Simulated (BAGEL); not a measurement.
**Cu2 (SMILES [Cu][Cu]) at PBE0/def2-SVPD (density fitting with qzvpp-jkfit)**

Aim: the energy change on altering one bond length of Cu2 at PBE0/def2-SVPD (density fitting with qzvpp-jkfit), from 2 runs. 

The calculation is run with BAGEL 1.2.2.

5 further runs of the same task are left out: 2 that didn't finish, 3 set aside as unsound or not needed.

## (1) The molecule

Cu2 has 2 atoms, charge 0, and is taken as a singlet. As SMILES, `[Cu][Cu]`. Geometry: the measured bond length.

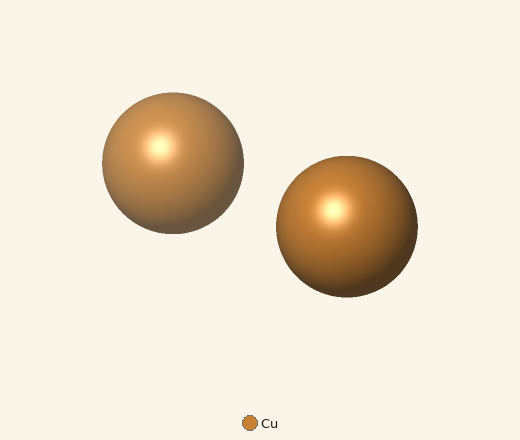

The structure, seen from a chosen angle (copper orange).

## (2) The energy at PBE0/def2-SVPD (density fitting with qzvpp-jkfit)

Contents of calc.json:

```json
{ "bagel": [

{
  "title": "molecule",
  "basis": "def2-svpd.json",
  "df_basis": "qzvpp-jkfit",
  "angstrom": true,
  "geometry": [
    { "atom": "Cu", "xyz": [       0.000000,       0.000000,       0.000000 ] },
    { "atom": "Cu", "xyz": [       0.000000,       0.000000,       2.219700 ] }
  ]
},

{
  "title": "ks",
  "xc_func": "pbe0"
},

{
  "title": "print",
  "file": "orbitals.molden",
  "orbitals": true
}

]}
```

The basis set def2-SVPD is read from a file made from the Basis Set Exchange's data (not shown).

Launch:

```
$ BAGEL_NUM_THREADS=1 BAGEL calc.json > calc.out
```

Log:

```text
* using 1 threads per process

  ===============================================================
  ===============================================================

  *** Geometry ***

  { "atom" : "Cu", "xyz" : [      0.000000,      0.000000,      0.000000 ] },
  { "atom" : "Cu", "xyz" : [      0.000000,      0.000000,      4.194625 ] },

  Number of auxiliary basis functions:      528

  Since a DF basis is specified, we compute 2- and 3-index integrals:
    o Being stored without compression. Storage requirement is 0.020 GB

  Number of basis functions:       68
  Number of electrons      :       58

    * METHOD: MOLECULE                             0.24

  *** Kohn-Sham DFT ***

    * Removing 2060 points whose weight is below 1.00e-10
    * Grid points: 27752

  === Nuclear Repulsion ===
   200.4946768363

       - DIIS with orbital gradients will be used.

  === KS iteration (pbe0 / def2-svpd.json) ===
      0      -3254.34397306          0.09439899           0.16
      1      -3197.73345641          0.23245982           0.15
      2      -3270.09296106          0.10096940           0.14
      3      -3279.97351962          0.01122507           0.14
      4      -3280.05197426          0.00410287           0.14
      5      -3280.05595375          0.00301581           0.14
      6      -3280.05858902          0.00112265           0.14
      7      -3280.05903333          0.00006746           0.14
      8      -3280.05903464          0.00001190           0.14
      9      -3280.05903472          0.00000106           0.14
     10      -3280.05903472          0.00000042           0.14
     11      -3280.05903473          0.00000004           0.14
     12      -3280.05903473          0.00000000           0.15
    * SCF iteration converged.

    * Permanent dipole moment:
           (    0.000000,    -0.000000,     0.000000) a.u.

    * METHOD: KS                                   1.94

    * METHOD: PRINT                                0.01

  ===============================================================
```

Run time: 2.4 s. Hardware: 1 thread of Arm Neoverse V2, shared host; peak memory 0.16 GiB.

## (3) The distorted shape at the same level

Contents of input.json:

```json
{ "bagel" : [

{
  "title" : "molecule",
  "basis" : "def2-svpd.json",
  "df_basis" : "qzvpp-jkfit",
  "angstrom" : true,
  "geometry" : [
    { "atom" : "Cu", "xyz" : [    0.000000,    0.000000,   -1.775800 ] },
    { "atom" : "Cu", "xyz" : [    0.000000,    0.000000,    2.219700 ] }
  ]
},
{ "title" : "ks", "xc_func" : "pbe0" },
{ "title" : "print", "file" : "orbitals.molden", "orbitals" : true }

]}
```

The basis set def2-SVPD is read from a file made from the Basis Set Exchange's data (not shown).

Launch:

```
$ BAGEL_NUM_THREADS=1 BAGEL input.json > input.out
```

Log:

```text
* using 1 threads per process

  ===============================================================
  ===============================================================

  *** Geometry ***

  { "atom" : "Cu", "xyz" : [      0.000000,      0.000000,     -3.355776 ] },
  { "atom" : "Cu", "xyz" : [      0.000000,      0.000000,      4.194625 ] },

  Number of auxiliary basis functions:      528

  Since a DF basis is specified, we compute 2- and 3-index integrals:
    o Being stored without compression. Storage requirement is 0.020 GB

  Number of basis functions:       68
  Number of electrons      :       58

    * METHOD: MOLECULE                             0.23

  *** Kohn-Sham DFT ***

    * Removing 1284 points whose weight is below 1.00e-10
    * Grid points: 28528

  === Nuclear Repulsion ===
   111.3848164619

       - DIIS with orbital gradients will be used.

  === KS iteration (pbe0 / def2-svpd.json) ===
      0      -3254.86508587          0.08251687           0.15
      1      -3205.31485346          0.21160473           0.15
      2      -3271.15597983          0.08505844           0.14
      3      -3279.85969671          0.00849146           0.14
      4      -3279.95465934          0.00872226           0.14
      5      -3279.96774953          0.00578873           0.14
      6      -3279.96833058          0.00508334           0.14
      7      -3279.97813313          0.00298810           0.14
      8      -3279.98088743          0.00070819           0.14
      9      -3279.98133741          0.00011476           0.14
     10      -3279.98134847          0.00002773           0.14
     11      -3279.98135005          0.00001272           0.14
     12      -3279.98135025          0.00001621           0.14
     13      -3279.98135044          0.00000429           0.14
     14      -3279.98135047          0.00000137           0.14
     15      -3279.98135047          0.00000092           0.14
     16      -3279.98135047          0.00000060           0.14
     17      -3279.98135047          0.00000005           0.14
     18      -3279.98135047          0.00000004           0.14
     19      -3279.98135047          0.00000002           0.14
     20      -3279.98135047          0.00000001           0.14
    * SCF iteration converged.

    * Permanent dipole moment:
           (    0.000000,    -0.000000,    -0.000001) a.u.

    * METHOD: KS                                   3.08

    * METHOD: PRINT                                0.01

  ===============================================================
```

It took 3.6 s on 1 thread of Arm Neoverse V2, shared host; peak memory 0.16 GiB.

## (4) Results

Level: PBE0/def2-SVPD (density fitting with qzvpp-jkfit).

| quantity | value |
| --- | --- |
| first shape: total energy | -3280.05903 Eh |
| first shape: dipole moment | 0.00 D |
| first shape: HOMO energy | -5.35 eV |
| first shape: LUMO energy | -1.82 eV |
| first shape: HOMO–LUMO gap | 3.53 eV |
| distorted shape: total energy | -3279.98135 Eh |
| distorted shape: dipole moment | 0.00 D |
| distorted shape: HOMO energy | -4.50 eV |
| distorted shape: LUMO energy | -2.84 eV |
| distorted shape: HOMO–LUMO gap | 1.66 eV |
| energy change with the Cu1–Cu2 bond stretched from 2.220 to 3.995 Å | 2.114 eV |

One bond (distorted shape) is far stretched, which a spin-restricted single reference describes badly; a broken-symmetry solution may lie lower. With the Cu1–Cu2 bond stretched from 2.220 to 3.995 Å the energy rises by 2.11 eV (49 kcal/mol). The first shape isn't relaxed at this level, so the change isn't measured from a minimum. A restricted reference can't describe the breaking bond well at this length.
